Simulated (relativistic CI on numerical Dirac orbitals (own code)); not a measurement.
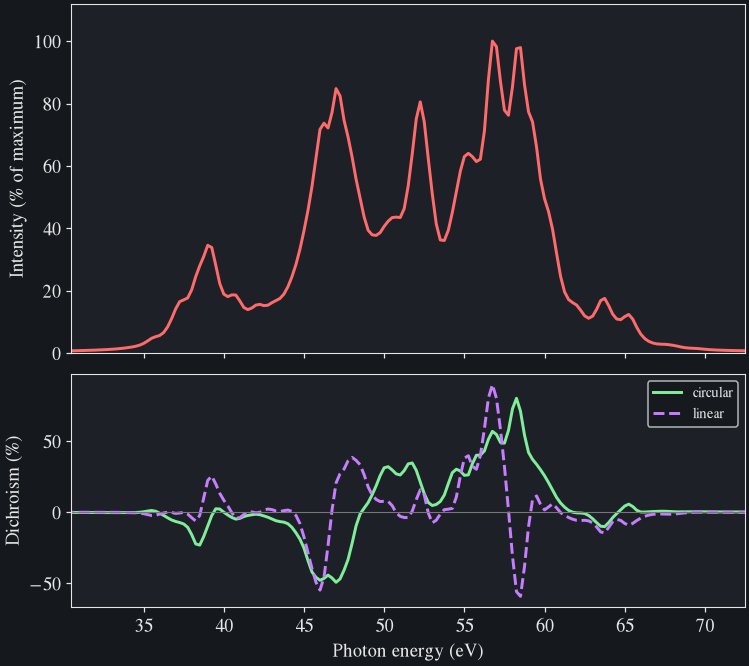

O₂,₃ X-ray absorption of W⁴⁺ (tungsten, Z = 74), [Xe] 4f¹⁴ 5d², in a field of Oh symmetry with 10Dq = 50,400 cm⁻¹. Multiplet model: relativistic Dirac–Coulomb–Breit theory, one configuration a step, Slater integrals scaled by 1, 10 K, Voigt broadening (Lorentzian 1 eV, Gaussian 0.3 eV full widths), computed with a radial Dirac CI code. Dichroism is for the ground state at zero temperature, magnetised by an exchange field of 10 meV on Sz (linear: z less the mean of x and y).

Question: Give the peaks, the centroid and the ground-state spin.

Answer: The main maxima lie at 39.1 eV (35), 46.3 eV (74), 47.1 eV (85), 52.2 eV (81), 55.2 eV (64), 56.8 eV (100), 58.4 eV (98), 63.7 eV (18) and 65.2 eV (12), heights in % of the largest; the centroid is at 52.0 eV. The ground state has S = 0.98. The circular dichroism (Δm = −1 less Δm = +1) is largest at 58.2 eV, 80 % of the isotropic maximum. The magnetised ground state has ⟨Lz⟩ = 0.92 and ⟨Sz⟩ = −0.63.

Known limits: free-ion energies, so absolute edge positions are off by a few eV from solids; core and valence shell share one n, so the strongest features autoionise and are far broader and can lie several eV off in experiment.
